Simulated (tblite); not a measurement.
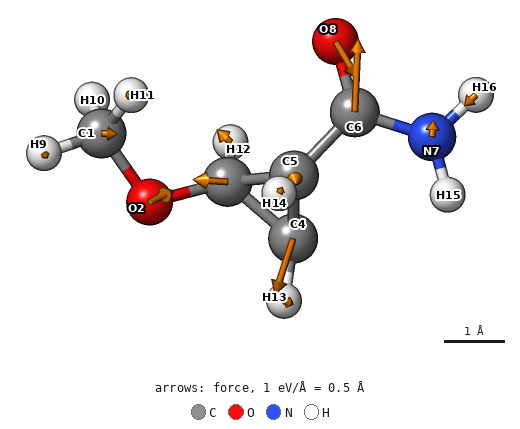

Starting geometry of C5H8NO2 (multiplicity 2) with the computed forces as orange arrows. The picture is a ball-and-stick view, seen at a tilt.

Theory: GFN2-xTB geometry optimisation, gas phase (tblite). 

Q: What follows when this structure is relaxed?

A: It isn't relaxed: the largest force vector, on a C atom, is 2.48 eV/Å. The final displacements have little in common with the starting forces (cosine between the two patterns 0.12). The energy falls by 35.2 kJ/mol in 162 geometry steps. The largest move after the best rigid fit is that of an O atom, 1.42 Å. Largest moves by element: O 1.42 Å, H 1.29 Å, N 0.61 Å, C 0.47 Å. Near-neighbour distances that change, for instance: C–O 1.444 → 1.385 Å, C–C 1.437 → 1.475 Å, C–C 1.516 → 1.550 Å, C–C 1.471 → 1.498 Å. Among the angles between lasting bonds that change: C–C–H 122.1° → 129.8°, O–C–C 115.3° → 121.8°, C–C–H 117.3° → 111.2°. Among other motions, torsion angles change about C–C by about 70°. Cost: 0.93 s on 1 thread of Arm Neoverse V1, on a shared host.
